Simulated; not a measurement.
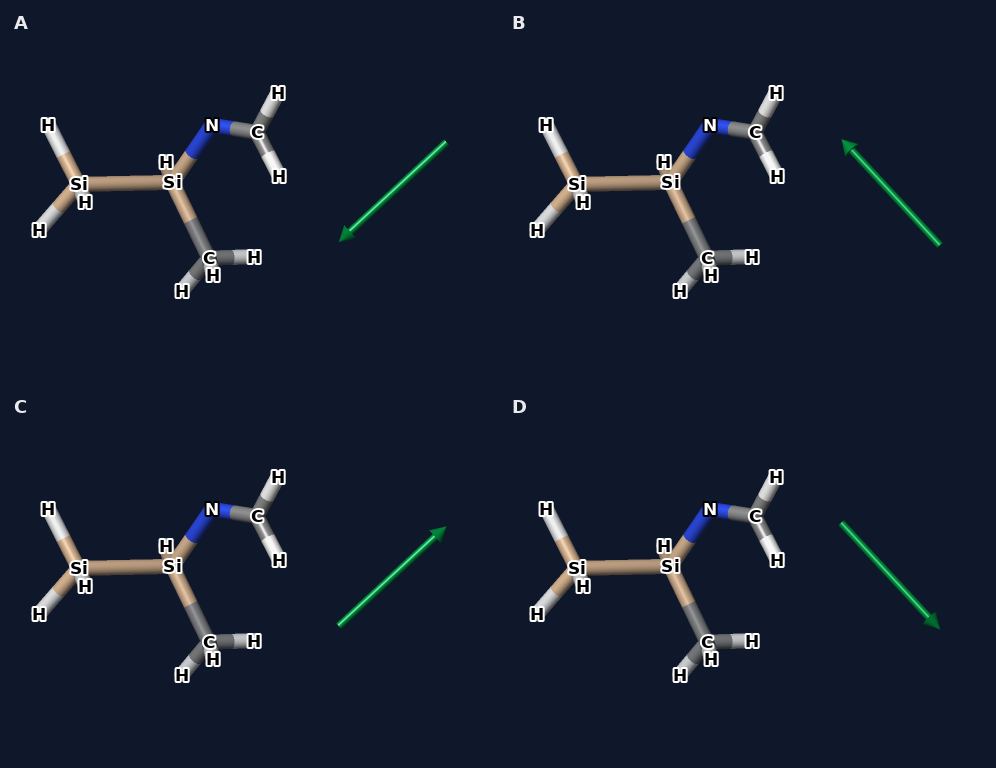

The same molecule four times, each with an arrow. The computed structure is the end point of a PBE-D4/def2-SVP optimisation. No frequency run is at hand to confirm it as a minimum. Level of theory: RKS PBE-D4/def2-SVP.

Which arrow points along the dipole moment, from the negative to the positive end?

Answer. D. The dipole moment is 1.98 D.

Time and hardware: the run behind this (14 atoms in its input) took 46 s on 4 threads of Arm Neoverse N1. The host was shared with other jobs. The program was a development build.
